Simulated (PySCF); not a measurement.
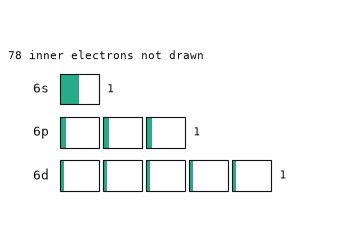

**Figure 1.** The outer shells of the nominal configuration: a box for each of the 2l + 1 orbitals, shaded by the share of the shell that is filled, with the electron count at the right.

# Atomic calculation, with input and output: Pb⁺

System: Pb⁺, configuration 1s2 2s2 2p6 3s2 3p6 3d10 4s2 4p6 4d10 4f14 5s2 5p6 5d10 6s1 6p1 6d1, multiplicity 4.
Method: unrestricted HF, aug-cc-pVTZ-PP with ECP60, scalar-relativistic core potential (PySCF).

### Input file
```python
from pyscf import gto, scf, dft, mp, cc
mol = gto.M(atom="Pb 0 0 0", charge=1, spin=3, symmetry="D2h",
            basis="aug-cc-pVTZ-PP",
            ecp="aug-cc-pVTZ-PP")
mf = scf.UHF(mol)
mf.irrep_nelec = {'Ag': (4, 3), 'B1g': (1, 1), 'B2g': (2, 1), 'B3g': (1, 1), 'B1u': (1, 1), 'B2u': (2, 1), 'B3u': (1, 1)}
mf.kernel()
```

The script is an equivalent of what the driver set up; the driver started from orbitals of its own, so the log can be shorter than this script's would be, and it computed the properties (radii, ⟨L²⟩, response) afterwards. It held the occupations shell by shell, which the script's counts by irreducible representation don't always enforce.

Hardware: 1 CPU thread, shared host.

### The program's output (extracts)
```
damping factor = 0
level_shift factor = 0
DIIS = <class 'pyscf.scf.diis.CDIIS'>
diis_start_cycle = 1
diis_space = 10
diis_damp = 0
SCF conv_tol = 1e-09
SCF conv_tol_grad = None
number electrons alpha = 12  beta = 9
cycle= 1 E= -191.056637485898  delta_E= -0.00212  |g|= 0.0155  |ddm|= 0.103
cycle= 2 E= -191.056906163787  delta_E= -0.000269  |g|= 0.00627  |ddm|= 0.0354
cycle= 3 E= -191.056965153068  delta_E= -5.9e-05  |g|= 0.00125  |ddm|= 0.0236
cycle= 4 E= -191.056967817665  delta_E= -2.66e-06  |g|= 9.81e-05  |ddm|= 0.00647
cycle= 5 E= -191.056967829673  delta_E= -1.2e-08  |g|= 2.54e-05  |ddm|= 0.000398
cycle= 6 E= -191.056967830364  delta_E= -6.9e-10  |g|= 5.04e-06  |ddm|= 8.64e-05
converged SCF energy = -191.056967830364  <S^2> = 3.7529316  2S+1 = 4.0014655
```

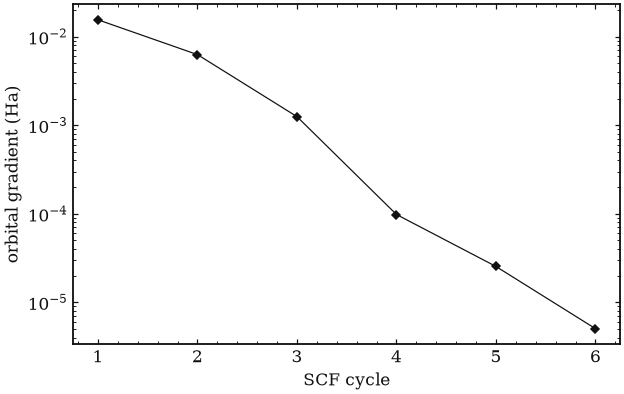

**Figure 2.** Convergence: orbital gradient against the SCF cycle. The residual falls at every step. It goes from 0.015 to 5.0×10⁻⁶ in 6 steps.

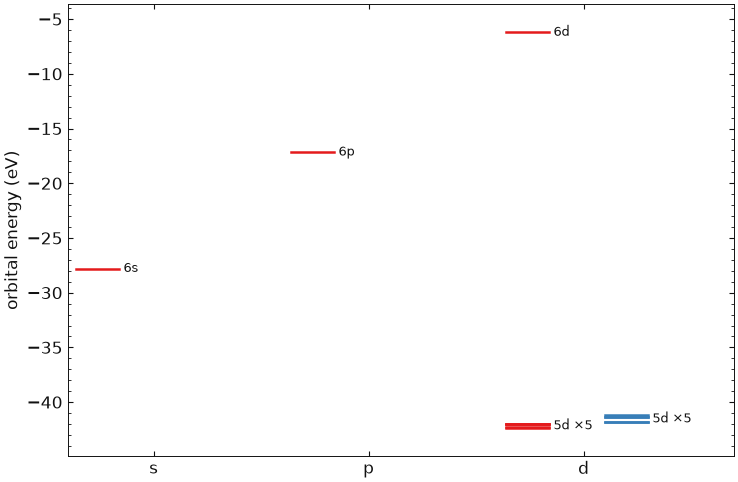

**Figure 3.** Orbital energies of the mean field, from the top down to −42.4 eV, by angular momentum, α spin at the left of each column and β at the right; ×n counts the orbitals under one label. Empty levels that the record names by l alone aren't drawn. The highest filled orbital is 6d α at −6.17 eV, the lowest empty one s β at −14.6 eV.

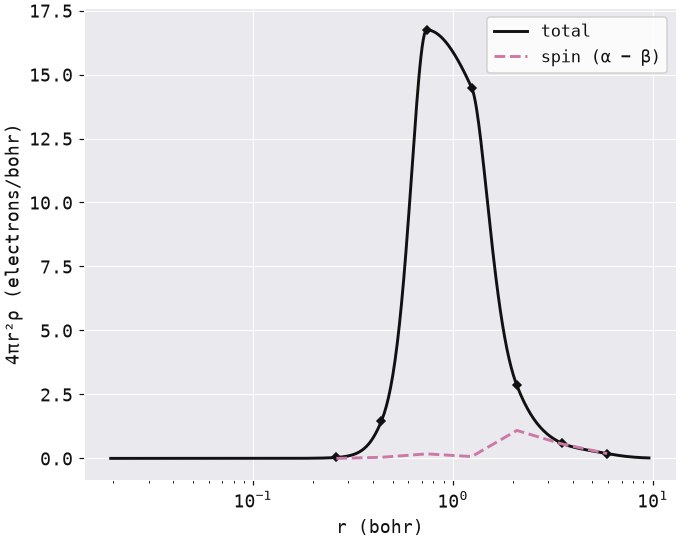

**Figure 4.** Spherically averaged radial density 4πr²ρ of the mean field (valence electrons alone, under a core potential) and its spin part; markers are the stored points, which are sparse, and the line is a monotone interpolation between them. The largest stored value is 16.7 electrons/bohr at r = 0.74 bohr. Root-mean-square radii of the shells: 5s 0.925, 5p 1.05, 5d 1.38, 6s 2.38, 6p 2.98, 6d 5.56 bohr.

### Results in brief

```
                                                quantity                    value
                                                 outcome                converged
total energy (valence electrons, under a core potential)      −191.056968 hartree
                                                    ⟨S²⟩                    3.753
                                                    ⟨L²⟩                     8.02
                                          SCF iterations                        6
                                                CPU time  1.8 s (integrals apart)
```

### Notes

The driver held the occupations shell by shell, and empty p levels lie below the filled 6d. This is not the ground configuration of the species. ⟨L²⟩ departs from that of the intended term, so the determinant mixes terms. To bear in mind: unstable response matrix: no polarizability.
